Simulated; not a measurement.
# CH4S (methanethiol) at HF/STO-3G

Aim: the electronic atomisation energy of CH4S (methanethiol) at HF/STO-3G, from 4 runs. 

The calculation is run with an electronic-structure code.

44 further runs of the same task are left out: 44 set aside as unsound or not needed.

### 1 The structure to begin with

CH4S: 6 atoms, total charge 0, spin state singlet. As SMILES, `CS`. The shape is that of a PBE0-D4/def2-TZVP optimisation.

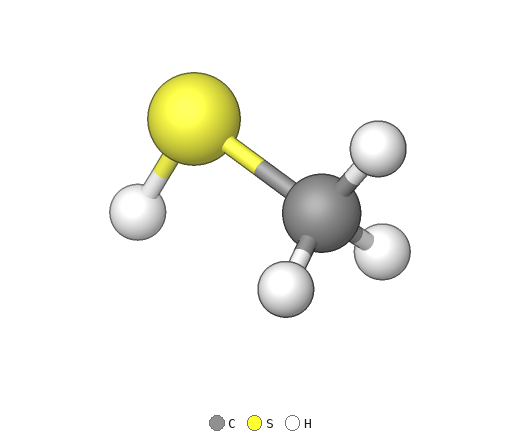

The structure, seen from a chosen angle (carbon grey, sulfur yellow, hydrogen white).

### 2 A single-point energy at HF/STO-3G

File run.yaml:

```yaml
crystal:
  periodic: [false, false, false]
  atoms:
    - {symbol: C, position_ang: [-0.144730, -0.282510, -0.375110]}
    - {symbol: S, position_ang: [0.565000, 0.041950, 1.253720]}
    - {symbol: H, position_ang: [-1.183620, 0.040360, -0.430010]}
    - {symbol: H, position_ang: [-0.109440, -1.363350, -0.511920]}
    - {symbol: H, position_ang: [0.439040, 0.186520, -1.166170]}
    - {symbol: H, position_ang: [0.433740, 1.377050, 1.229490]}
basis:
  gaussian: {orbitals: STO-3G}
accuracy: high
hamiltonian: {xc: hf}
output: {orbitals: {seedname: orbitals}}
```

Started as:

```
$ dft run run.yaml --threads 1 --pin off --max-ram 3480MiB --events-out events.jsonl --progress --plain --runs-dir runs
```

Standard output:

```text
Warning: RAYON_NUM_THREADS=1 ignored (pool sized by the plan → 1); use --threads N
Functional definition: HF
  name "HF"
  exchange = exact_x
  correlation = 0
312 factors; integrals over basis functions are off by at most 8.7e-9 eV
mean field evaluation 1: about -11778.8223 eV, gradient 1.3e1 eV
mean field evaluation 2: about -11778.8975 eV, gradient 1.3e1 eV
mean field evaluation 4: about -11779.6846 eV, gradient 6.7e-1 eV
mean field evaluation 8: about -11779.6861 eV, gradient 7.7e-7 eV
mean field -11779.68607826 eV, -432.8954788180 hartree, gradient 4.7e-8 eV, S^2 0.000000; 0 other end points of the search recorded, 0 dependent functions left out
reference -11779.68607826 eV, -432.8954788180 hartree; 13, 13 occupied and 5, 5 virtual orbitals, 312 factors
Total energy: -11779.68607826 eV, -432.8954788180 hartree
```

It took 0.08 s on 1 thread of Arm Neoverse V2, shared host.

### 3 The C atom

File run.yaml:

```yaml
crystal:
  periodic: [false, false, false]
  atoms:
    - {symbol: C, position_ang: [0.000000, 0.000000, 0.000000]}
basis:
  gaussian: {orbitals: STO-3G}
magnetization: {spin_polarized: true, initial_magnetization: 2}
hamiltonian: {xc: hf}
accuracy: high
```

Run the same way, it converges to -37.19839 Eh (log not shown).

### 4 The H atom

File job.yaml:

```yaml
crystal:
  periodic: [false, false, false]
  atoms:
    - {symbol: H, position_ang: [0.000000, 0.000000, 0.000000]}
basis:
  gaussian:
    orbitals: STO-3G
magnetization:
  spin_polarized: true
  initial_magnetization: 1
hamiltonian:
  xc: hf
accuracy: high
```

Run the same way, it converges to -0.46658 Eh (log not shown).

### 5 The S atom, same level

File job.yaml:

```yaml
basis:
  gaussian: {orbitals: STO-3G}
crystal:
  periodic: [false, false, false]
  atoms:
    - {symbol: S, position_ang: [0.000000, 0.000000, 0.000000]}
magnetization: {spin_polarized: true, initial_magnetization: 2}
hamiltonian: {xc: hf}
accuracy: high
```

Started as:

```
$ dft run job.yaml --threads 1 --pin off --max-ram 3480MiB --events-out events.jsonl --progress --plain --runs-dir runs
```

Standard output:

```text
Warning: RAYON_NUM_THREADS=1 ignored (pool sized by the plan → 1); use --threads N
[... 4 set-up lines as earlier in the session ...]
42 factors; integrals over basis functions are off by at most 2.4e-9 eV
mean field evaluation 1: about -10697.6155 eV, gradient 9.4e-1 eV
mean field evaluation 2: about -10697.6169 eV, gradient 9.4e-1 eV
mean field evaluation 4: about -10697.6182 eV, gradient 5.4e-6 eV
mean field evaluation 8: about -10697.6182 eV, gradient 1.5e-3 eV
mean field -10697.61824501 eV, -393.1302193981 hartree, gradient 1.5e-9 eV, S^2 2.000000; 0 other end points of the search recorded, 0 dependent functions left out
reference -10697.61824501 eV, -393.1302193981 hartree; 9, 7 occupied and 0, 2 virtual orbitals, 42 factors
Total energy: -10697.61824501 eV, -393.1302193981 hartree
```

Run time: 0.04 s. Hardware: 1 thread of Arm Neoverse V2, shared host.

### 6 What came out

Level: HF/STO-3G.

| quantity | value |
| --- | --- |
| molecule: total energy | -432.89548 Eh |
| molecule: HOMO energy | -7.05 eV |
| molecule: LUMO energy | 12.59 eV |
| molecule: HOMO–LUMO gap | 19.64 eV |
| C atom: total energy | -37.19839 Eh |
| C atom: ⟨S²⟩ | 2.000 |
| H atom: total energy | -0.46658 Eh |
| H atom: ⟨S²⟩ | 0.750 |
| S atom: total energy | -393.13022 Eh |
| S atom: ⟨S²⟩ | 2.000 |
| electronic atomisation energy | 19.063 eV |

**Reading.** Taking the molecule apart into free atoms costs 19.06 eV (1839 kJ/mol), before zero-point energy and without spin-orbit coupling. Hartree–Fock lacks the correlation of the bonding pairs, which as a rule makes this value much too low; in minimal bases other errors can mask that. In a minimal basis such a difference can be off by several eV, whatever the method.
